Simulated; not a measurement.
# Be3ZnSe4: properties of a relaxed candidate, part 2 of 2

Aim: for this structure of Be3ZnSe4, repeat the electronic structure at other levels of theory.

DFT PBE, scalar-relativistic, plane waves, PAW. Earlier steps stand in the parts before.

### 3 Changing settings: symmetry.detect false, ecutwfc 600 eV, occupations.method tetrahedron, width left out

Input file input.yaml:

```yaml
crystal:
  lattice:
    - [3.7472541317, 2.89e-08, 0.0]
    - [-1.8736270909, 3.2452172581, 0.0]
    - [0.0, 0.0, 12.4116806]
  atoms:
    - { symbol: Be, position: [0.6666666667, 0.3333333333, 0.012538] }
    - { symbol: Be, position: [0.6666666667, 0.3333333333, 0.492806] }
    - { symbol: Be, position: [0.0, 0.0, 0.253118] }
    - { symbol: Zn, position: [0.0, 0.0, 0.756211] }
    - { symbol: Se, position: [0.6666666667, 0.3333333333, 0.193928] }
    - { symbol: Se, position: [0.6666666667, 0.3333333333, 0.672929] }
    - { symbol: Se, position: [0.0, 0.0, 0.434331] }
    - { symbol: Se, position: [0.0, 0.0, 0.954139] }
  symmetry: { detect: false }
basis:
  ecutwfc: "600 eV"
kpoints:
  mp_grid: { grid: [6, 6, 2] }
hamiltonian:
  xc: r2scan
scf:
  occupations: { method: tetrahedron }
output:
  forces: true
  eigenvalues: true
  stress: true
```

On the command line:

```bash
dft run input.yaml --threads 4 --pin off --max-ram 8192MiB --backend cpu --events-out ev --progress --plain --runs-dir out
```

What it wrote:

```text
Warning: output.forces, output.stress, relax.cell or npt_langevin: where a Kohn–Sham band that disperses or a degenerate level is filled in part under the method tetrahedron, the forces or the stress that this run publishes need not agree with its energy (scf.occupations.method in the input reference, under Limitations); prefer a smearing scheme for the forces or the stress
Warning: RAYON_NUM_THREADS=4 ignored (pool sized by the plan → 4); use --threads N
band count auto-derived: 51 (N_el = 82.0; filled up to band 41; 50 by the electrons, moments and atoms)
Engine: dft, aarch64-unknown-linux-gnu
Pseudopotentials: kind: paw
Pseudopotential: Be, paw, valence charge 2, recommended cutoff 500 eV (meta_gga), Be.paw
Pseudopotential: Zn, paw, valence charge 12, recommended cutoff 500 eV (meta_gga), Zn.paw
Pseudopotential: Se, paw, valence charge 16, recommended cutoff 500 eV (meta_gga), Se.paw
Functional definition: r2SCAN
  parameter k0 = 0.174
  parameter k1 = 0.065
  parameter a1 = 4.9479
  exchange = r2scan_x(k0 = k0, k1 = k1, a1 = a1)
  correlation = r2scan_c
Crystal: 8 atoms, lattice volume = 150.934 Å³
Basis set: ecut = 600 eV, 5023 PW (Γ), exchange–correlation on 120×120×400 points (64 copies of the dense FFT grid, shifted against one another)
Bands: 51, of which v1, the nominal top of the filled ones, is band 41 counted from 1 (40 counted from 0)
Symmetry: 1 space group operations
k-points: 40 of 72 (time reversal used)
Non-local potential: Be, projectors of the file, l = 0: 2, l = 1: 2, l = 2: 1
Non-local potential: Zn, projectors of the file, l = 0: 2, l = 1: 2, l = 2: 3, l = 3: 1
Non-local potential: Se, projectors of the file, l = 0: 2, l = 1: 2, l = 2: 3, l = 3: 1
PAW form: soft (Blöchl's): semilocal exchange-correlation on the pseudo side does not see the compensation charge
PAW frozen core: Be, regenerated for the run's functional (the file was generated under x = pbe(κ = 0.804, μ = 0.2195149727645171), c = pbe(β = 0.06672455060314922))
PAW frozen core: Zn, regenerated for the run's functional (the file was generated under x = pbe(κ = 0.804, μ = 0.2195149727645171), c = pbe(β = 0.06672455060314922))
PAW frozen core: Se, regenerated for the run's functional (the file was generated under x = pbe(κ = 0.804, μ = 0.2195149727645171), c = pbe(β = 0.06672455060314922))
PAW one-centre angular grid: Be, 302 points (default); XC on 255 of its mesh's 2635 points in the sphere
PAW one-centre angular grid: Zn, 590 points (default); XC on 261 of its mesh's 2673 points in the sphere
PAW one-centre angular grid: Se, 590 points (default); XC on 160 Gauss nodes
Initial density: superposition of atomic densities (neutral atoms: chi_scale 0, normalization atom), corrected by the library's trained network
Initial wavefunctions: pseudopotential atomic-orbital guess
Functional: x = r2scan, c = r2scan; τ floored in thin density (d = 2e-4 eV/Å³)
SCF iter   1: F=—  HF=-25525.045170 eV  |F-HF|=—  |Δ(HF+E_count)|=         —  Δρ=9.13e-3  dr2=9.76e-2  dr2_τ=6.78e-2  ethr=1.77e-3  ⟨swp⟩=8.0  Hψ=8761  notcnv=0  defer=7
preconditioner: auto → Resta (q_TF=auto, 2.465 Å⁻¹)  ε∞=3.9  [insulator: Δε(μ)=3.093 eV  Ē_g=11.554 eV  n_scr=50 (ndim 8)  ℏωp=19.6 eV  f_vac=0.037  ε∞_Penn≈3.9]
SCF iter   2: F=—  HF=-25525.191805 eV  |F-HF|=—  |Δ(HF+E_count)|=   1.47e-1  Δρ=2.94e-3  dr2=1.71e-2  dr2_τ=4.17e-4  ethr=1.19e-4  ⟨swp⟩=3.8  Hψ=4341  notcnv=0  defer=152
SCF iter   3: F=—  HF=-25525.190383 eV  |F-HF|=—  |Δ(HF+E_count)|=   1.42e-3  Δρ=2.50e-3  dr2=7.58e-3  dr2_τ=7.93e-5  ethr=2.09e-5  ⟨swp⟩=2.6  Hψ=2914  notcnv=0  defer=152
SCF iter   4: F=—  HF=-25525.189660 eV  |F-HF|=—  |Δ(HF+E_count)|=   7.23e-4  Δρ=4.81e-4  dr2=2.39e-4  dr2_τ=1.48e-5  ethr=9.25e-6  ⟨swp⟩=2.1  Hψ=3292  notcnv=0  defer=152
SCF iter   5: F=—  HF=-25525.189691 eV  |F-HF|=—  |Δ(HF+E_count)|=   3.03e-5  Δρ=2.41e-4  dr2=4.88e-5  dr2_τ=2.62e-6  ethr=2.92e-7  ⟨swp⟩=3.0  Hψ=3722  notcnv=0  defer=152
SCF iter   6: F=—  HF=-25525.189737 eV  |F-HF|=—  |Δ(HF+E_count)|=   4.64e-5  Δρ=5.52e-5  dr2=6.80e-6  dr2_τ=1.29e-7  ethr=5.95e-8  ⟨swp⟩=2.5  Hψ=2975  notcnv=0  defer=152
SCF iter   7: F=—  HF=-25525.189738 eV  |F-HF|=—  |Δ(HF+E_count)|=   1.48e-6  Δρ=1.86e-5  dr2=6.19e-7  dr2_τ=1.04e-8  ethr=8.29e-9  ⟨swp⟩=2.5  Hψ=3795  notcnv=0  defer=152
SCF iter   8: F=-25525.189739 eV  HF=-25525.189739 eV  |F-HF|=6.03e-9  |Δ(HF+E_count)|=   3.72e-7  Δρ=5.74e-6  dr2=5.92e-8  dr2_τ=2.18e-9  ethr=1.22e-10  ⟨swp⟩=8.1  Hψ=9184  notcnv=0
SCF 1 converged in 8 iterations: F = -25525.189739 eV  dr2 = 5.92e-8
SCF converged after 8 iterations
Stability not checked: this state was not tested for a lower state beside it, because cold or Methfessel-Paxton smearing, or corrected tetrahedra, fill the levels in a way that the test cannot read (fill_not_monotonic; see scf.lower_state_search)
Free energy (F): -25525.189739 eV
Harris-Foulkes:  -25525.189739 eV  (|F-HF|=6.03e-9)
Internal energy: -25525.189739 eV  (E = F + TS)
E sigma→0 (E₀):  -25525.189739 eV
Fermi energy:    6.858160 eV
--- Per-component energies (eV) ---
  E_band       = -1603.298673
  E_kinetic    = 664.731995
  E_local      = -12575.078243  (includes V_loc(G=0)·N_el)
  E_nonlocal   = -1753.313289
  E_hartree    = 6080.611531
  E_xc         = -574.093177
  E_vxc        = -543.339937  (∫ρ·V_xc dr)
  E_paw        = -9731.161858  (= ΣΔE_a)
  E_vpaw       = 416.335765  (= ΣTr[D̂ρ^β])
  E_aug_tail   = -0.000517  (compensation charges beyond the density's cutoff)
  E_vtau       = 26.133402  (kinetic-family band-sum trace: ∫τ·v_τ [+ j·A + Jᵃ·Aᵃ] dr)
  E_ewald      = -7629.608401
  E_core_change = -7.277781  (= ΣΔE_core)
  E_smearing   = -0.000000  (= −TS)
  E_closure    = -0.000000  (closes the sum)
  Σ components = -25525.189739   (vs F -25525.189739, Δ=0.00e0)
--- Forces (eV/Å), atoms counted from 1 ---
  atom   1  Be    -0.00000007    -0.00000015     0.00790940
  atom   2  Be    -0.00000006    -0.00000033     0.02350398
  atom   3  Be     0.00000009     0.00000017     0.02789217
  atom   4  Zn    -0.00000024     0.00000015    -0.05689957
  atom   5  Se     0.00000021     0.00000054    -0.02468940
  atom   6  Se    -0.00000085     0.00000045     0.18407025
  atom   7  Se    -0.00000156    -0.00000137    -0.01864089
  atom   8  Se    -0.00000053    -0.00000059    -0.14315366
  max |Σ_I F_I| component: 7.73e-6 eV/Å
--- Stress (GPa, compression-positive) ---
       -1.144344       0.000000       0.000000
        0.000000      -1.144339      -0.000000
        0.000000      -0.000001      -1.221876
  P = ⅓ Tr σ = -1.1702 GPa (-11.702 kbar)
--- Band table (eV; the first three rows and the last of 40) ---
  k-point 0: bands = ["-41.1963", "-41.1881", "-41.1881", "-41.1764", "-41.1764", "-41.0727", "-41.0727", "-41.0727", "-41.0658", "-41.0658", "-41.0271", "-41.0271", "-41.0271", "-41.0201", "-41.0201", "-40.8153", "-40.8064", "-40.8064", "-40.7868", "-40.7868", "-7.6407", "-7.1815", "-7.0238", "-6.4125", "-0.0638", "-0.0638", "-0.0487", "0.2828", "0.2828", "0.7514", "2.8993", "3.1649", "5.1460", "5.1460", "5.5777", "5.5777", "5.9573", "5.9573", "6.2261", "6.8582", "6.8582", "10.1109", "10.5494", "10.9872", "11.2127", "11.7483", "11.7483", "12.4028", "12.4028", "12.4490", "13.0346"]
  k-point 1: bands = ["-41.1963", "-41.1881", "-41.1881", "-41.1764", "-41.1764", "-41.0727", "-41.0727", "-41.0727", "-41.0658", "-41.0658", "-41.0271", "-41.0271", "-41.0271", "-41.0201", "-41.0201", "-40.8153", "-40.8064", "-40.8064", "-40.7868", "-40.7868", "-7.5612", "-7.4202", "-6.7295", "-6.5516", "-0.0918", "-0.0638", "-0.0638", "0.2828", "0.2828", "1.3263", "1.5478", "4.9255", "5.0732", "5.1748", "5.1748", "5.4934", "5.4934", "6.0353", "6.0353", "6.8341", "6.8341", "10.5617", "10.6612", "10.9194", "11.3567", "11.7837", "11.7837", "12.2832", "12.2832", "12.3600", "13.0102"]
  k-point 2: bands = ["-41.1961", "-41.1881", "-41.1881", "-41.1764", "-41.1762", "-41.0727", "-41.0725", "-41.0725", "-41.0659", "-41.0658", "-41.0271", "-41.0269", "-41.0269", "-41.0202", "-41.0201", "-40.8152", "-40.8065", "-40.8064", "-40.7867", "-40.7865", "-7.4207", "-6.9908", "-6.8398", "-6.2831", "-0.0712", "-0.0315", "0.0067", "0.2589", "0.2869", "1.0295", "2.7822", "3.0891", "3.8914", "4.5366", "4.6994", "4.7553", "5.1870", "5.3753", "5.6107", "6.0236", "6.5413", "10.7538", "10.9759", "11.4389", "11.7052", "12.3675", "12.4344", "12.7029", "12.9481", "13.2684", "13.2920"]
  k-point 39: bands = ["-41.1958", "-41.1883", "-41.1881", "-41.1763", "-41.1755", "-41.0728", "-41.0720", "-41.0720", "-41.0660", "-41.0656", "-41.0272", "-41.0264", "-41.0263", "-41.0203", "-41.0199", "-40.8149", "-40.8067", "-40.8065", "-40.7867", "-40.7859", "-6.4344", "-6.3522", "-6.1197", "-6.0381", "-0.0317", "0.0356", "0.1672", "0.3100", "0.3436", "1.0623", "1.1067", "1.6779", "1.7334", "3.3260", "3.5036", "3.8121", "4.1588", "4.5840", "4.7757", "4.9398", "5.6310", "9.9805", "10.2007", "10.3268", "10.7704", "12.1067", "12.6885", "12.9633", "13.1458", "13.4405", "13.8319"]
```

Run time: 19 s. Hardware: 4 threads of Arm Neoverse V2, shared host; peak memory 1 GiB.

```tsv
run	ending	energy change	pressure (GPa)	gap (eV)	force (eV/Å)	cycles	time
step 2	converged	0	-1.2	3.09	0.18	8	59 s
variant	converged	-0.2 meV/atom (σ→0)	-1.2	3.09	0.18	8	19 s
```

Changing the use of symmetry, cutoff and smearing leaves the energy as it was (-0.2 meV/atom).

### 4 Seeking the band edges over the whole zone (r2SCAN)

Input file input.yaml:

```yaml
crystal:
  lattice:
    - [3.7472541317, 2.89e-08, 0.0]
    - [-1.8736270909, 3.2452172581, 0.0]
    - [0.0, 0.0, 12.4116806]
  atoms:
    - { symbol: Be, position: [0.6666666667, 0.3333333333, 0.012538] }
    - { symbol: Be, position: [0.6666666667, 0.3333333333, 0.492806] }
    - { symbol: Be, position: [0.0, 0.0, 0.253118] }
    - { symbol: Zn, position: [0.0, 0.0, 0.756211] }
    - { symbol: Se, position: [0.6666666667, 0.3333333333, 0.193928] }
    - { symbol: Se, position: [0.6666666667, 0.3333333333, 0.672929] }
    - { symbol: Se, position: [0.0, 0.0, 0.434331] }
    - { symbol: Se, position: [0.0, 0.0, 0.954139] }
basis:
  ecutwfc: 500
kpoints:
  mp_grid: { grid: [6, 6, 2] }
  band_path: { path: [VBM, CBM], npoints: 2 }
hamiltonian:
  xc: r2scan
scf:
  occupations: { method: gaussian, width: 0.02 }
output:
  forces: false
  stress: false
  eigenvalues: true
checkpoint:
  read: start.run
  write: ck
  compress: false
  write_wavefunctions: false
  write_every: 100000
```

On the command line:

```bash
dft run input.yaml --threads 4 --pin off --max-ram 8192MiB --backend cpu --events-out ev --progress --plain --runs-dir out
```

What it wrote, cut to the lines that bear on the results:

```text
[...]
SCF converged after 3 iterations
Free energy (F): -25525.188377 eV
[...]
E sigma→0 (E₀):  -25525.188377 eV
Fermi energy:    8.404221 eV
[...]
--- Band table (eV; the first three rows and the last of 14) ---
[...]
```

It took 43 s on 4 threads of Arm Neoverse V2, shared host; peak memory 0.83 GiB.

start.run is the saved state of the run that this one goes on from.

### 5 Eigenvalues a small step from each edge (r2SCAN)

Edit input.yaml of step 4 so:

```diff
@@ -18,3 +18,2 @@
   mp_grid: { grid: [6, 6, 2] }
-  band_path: { path: [VBM, CBM], npoints: 2 }
 hamiltonian:
@@ -27,2 +26,35 @@
   eigenvalues: true
+  eigenstates:
+    kpoints:
+      - [0.0, 0.0, 0.0]
+      - [0.01192788, -0.00596394, 0.0]
+      - [-0.01192788, 0.00596394, 0.0]
+      - [0.0, 0.010329847, 0.0]
+      - [0.0, -0.010329847, 0.0]
+      - [0.0, 0.0, 0.039507606]
+      - [0.0, 0.0, -0.039507606]
+      - [0.008434285, 0.003087163, 0.0]
+      - [-0.008434285, -0.003087163, 0.0]
+      - [0.008434285, -0.004217143, 0.027936096]
+      - [-0.008434285, 0.004217143, -0.027936096]
+      - [0.0, 0.007304305, 0.027936096]
+      - [0.0, -0.007304305, -0.027936096]
+      - [0.006886565, 0.002520658, 0.022809727]
+      - [-0.006886565, -0.002520658, -0.022809727]
+      - [0.0, 0.492187, -0.247396]
+      - [0.01192788, 0.48622306, -0.247396]
+      - [-0.01192788, 0.49815094, -0.247396]
+      - [0.0, 0.502516847, -0.247396]
+      - [0.0, 0.481857153, -0.247396]
+      - [0.0, 0.492187, -0.207888394]
+      - [0.0, 0.492187, -0.286903606]
+      - [0.008434285, 0.495274163, -0.247396]
+      - [-0.008434285, 0.489099837, -0.247396]
+      - [0.008434285, 0.487969857, -0.219459904]
+      - [-0.008434285, 0.496404143, -0.275332096]
+      - [0.0, 0.499491305, -0.219459904]
+      - [0.0, 0.484882695, -0.275332096]
+      - [0.006886565, 0.494707658, -0.224586273]
+      - [-0.006886565, 0.489666342, -0.270205727]
+    e_range: [-4.528922, 4.528922]
 checkpoint:
```

On the command line:

```bash
dft run input.yaml --threads 4 --pin off --max-ram 8192MiB --backend cpu --events-out ev --progress --plain --runs-dir out
```

What it wrote:

```text
[... 38 lines left out ...]
SCF 1 converged in 3 iterations: F = -25525.188377 eV  dr2 = 1.24e-9
NSCF: frozen V_eff on 30 k-points
SCF converged after 3 iterations
Free energy (F): -25525.188377 eV
Harris-Foulkes:  -25525.188377 eV  (|F-HF|=3.67e-10)
Internal energy: -25525.188377 eV  (E = F + TS)
E sigma→0 (E₀):  -25525.188377 eV
Fermi energy:    8.404221 eV
--- Per-component energies (eV) ---
  E_band       = -1603.289425
  E_kinetic    = 664.763663
  E_local      = -12574.988983  (includes V_loc(G=0)·N_el)
  E_nonlocal   = -1753.451680
  E_hartree    = 6080.535412
  E_xc         = -574.098695
  E_vxc        = -543.348808  (∫ρ·V_xc dr)
  E_paw        = -9731.061013  (= ΣΔE_a)
  E_vpaw       = 416.533608  (= ΣTr[D̂ρ^β])
  E_aug_tail   = -0.000897  (compensation charges beyond the density's cutoff)
  E_vtau       = 26.133757  (kinetic-family band-sum trace: ∫τ·v_τ [+ j·A + Jᵃ·Aᵃ] dr)
  E_ewald      = -7629.608401
  E_core_change = -7.277781  (= ΣΔE_core)
  E_smearing   = -0.000000  (= −TS)
  E_closure    = -0.000000  (closes the sum)
  Σ components = -25525.188377   (vs F -25525.188377, Δ=0.00e0)
--- Band table (eV; the first three rows and the last of 14) ---
  k-point 0: bands = ["-41.1964", "-41.1882", "-41.1882", "-41.1766", "-41.1766", "-41.0725", "-41.0725", "-41.0725", "-41.0656", "-41.0656", "-41.0269", "-41.0269", "-41.0269", "-41.0200", "-41.0200", "-40.8151", "-40.8063", "-40.8063", "-40.7866", "-40.7866", "-7.6407", "-7.1816", "-7.0239", "-6.4125", "-0.0634", "-0.0634", "-0.0483", "0.2833", "0.2833", "0.7513", "2.8993", "3.1649", "5.1461", "5.1461", "5.5777", "5.5777", "5.9574", "5.9574", "6.2261", "6.8583", "6.8583", "10.1108", "10.5495", "10.9873", "11.2127", "11.7485", "11.7485", "12.4030", "12.4030", "12.4491"]
  k-point 1: bands = ["-41.1964", "-41.1882", "-41.1882", "-41.1766", "-41.1766", "-41.0725", "-41.0725", "-41.0725", "-41.0656", "-41.0656", "-41.0269", "-41.0269", "-41.0269", "-41.0200", "-41.0200", "-40.8151", "-40.8063", "-40.8063", "-40.7866", "-40.7866", "-7.5612", "-7.4202", "-6.7295", "-6.5516", "-0.0914", "-0.0634", "-0.0634", "0.2833", "0.2833", "1.3263", "1.5478", "4.9255", "5.0732", "5.1749", "5.1749", "5.4934", "5.4934", "6.0354", "6.0354", "6.8342", "6.8342", "10.5617", "10.6612", "10.9194", "11.3567", "11.7838", "11.7838", "12.2834", "12.2834", "12.3601"]
  k-point 2: bands = ["-41.1963", "-41.1883", "-41.1882", "-41.1765", "-41.1763", "-41.0725", "-41.0723", "-41.0723", "-41.0657", "-41.0656", "-41.0269", "-41.0267", "-41.0267", "-41.0200", "-41.0199", "-40.8150", "-40.8063", "-40.8063", "-40.7866", "-40.7864", "-7.4208", "-6.9908", "-6.8398", "-6.2831", "-0.0708", "-0.0311", "0.0071", "0.2593", "0.2874", "1.0294", "2.7822", "3.0891", "3.8914", "4.5366", "4.6994", "4.7554", "5.1871", "5.3753", "5.6108", "6.0237", "6.5414", "10.7538", "10.9760", "11.4390", "11.7053", "12.3676", "12.4345", "12.7030", "12.9481", "13.2685"]
  k-point 13: bands = ["-41.1958", "-41.1883", "-41.1883", "-41.1760", "-41.1759", "-41.0721", "-41.0720", "-41.0719", "-41.0656", "-41.0656", "-41.0264", "-41.0264", "-41.0263", "-41.0200", "-41.0200", "-40.8146", "-40.8065", "-40.8064", "-40.7861", "-40.7860", "-6.1932", "-6.1327", "-6.0868", "-6.0583", "-0.0528", "0.1773", "0.1873", "0.2635", "0.4249", "1.7103", "1.7459", "1.7682", "1.9526", "1.9908", "2.3250", "3.3047", "3.8522", "4.1172", "4.2228", "4.3873", "4.4439", "11.0006", "11.1119", "11.6042", "12.3587", "12.5552", "12.7242", "14.7410", "14.7418", "14.7775"]
```

It took 12 s on 4 threads of Arm Neoverse V2, shared host; peak memory 0.81 GiB.

The search puts the valence top at k = (0.000, 0.000, 0.000) and the conduction bottom at (0.000, 0.492, -0.247), 3.03 eV apart.

Curvature masses (electron masses; step 0.02 1/Å; n/a where the band is flat or the point is no extremum):

```tsv
carrier	band	x	y	z	[110]	[101]	[011]	[111]
hole	41	1.11	1.12	4.32	1.11	1.77	1.77	1.48
hole	40	0.19	0.19	4.32	0.19	0.37	0.37	0.28
electron	42	0.28	1.95	0.41	0.50	0.33	0.78	0.49
```

Spin-orbit coupling is left out. With atoms this heavy it can split or remix the bands at the edges, so these masses can change.

### 6 Comparison of the levels of theory

```tsv
level	gap (eV)	pressure (GPa)	CPU time	against the first
PBE	2.55	0.0	3 min	× 1
r2SCAN	3.03	-1.2	3.9 min	× 1.3
```

All at the geometry relaxed with the first.

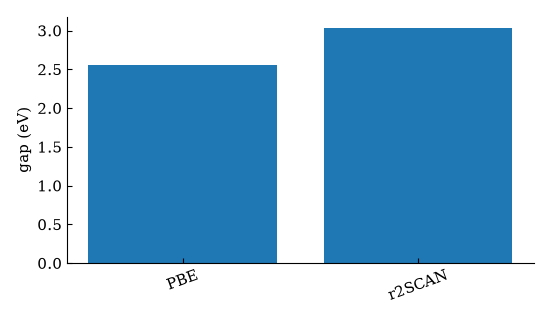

The gap at each level.

### 7 Summary of results

The summary covers parts 1 to 2.

```
                                              quantity                                             value
                                          gap (r2SCAN)                     3.03 eV, indirect on the path
                                Bader charges (r2SCAN)  Be +1.63 to +1.64, Zn +0.82, Se -1.63 to -1.04 e
                            gap over the zone (r2SCAN)                                 3.03 eV, indirect
valence top, conduction bottom (fractional k) (r2SCAN)     (0.000, 0.000, 0.000), (0.000, 0.492, -0.247)
                                  hole masses (r2SCAN)      0.19 to 4.32 m0 along the directions sampled
                              electron masses (r2SCAN)      0.28 to 1.95 m0 along the directions sampled
```

**Reading.** The gap runs from 2.55 eV with PBE to 3.03 eV with r2SCAN. At this fixed cell r2SCAN gives -1.2 GPa, so it would relax to a smaller volume.
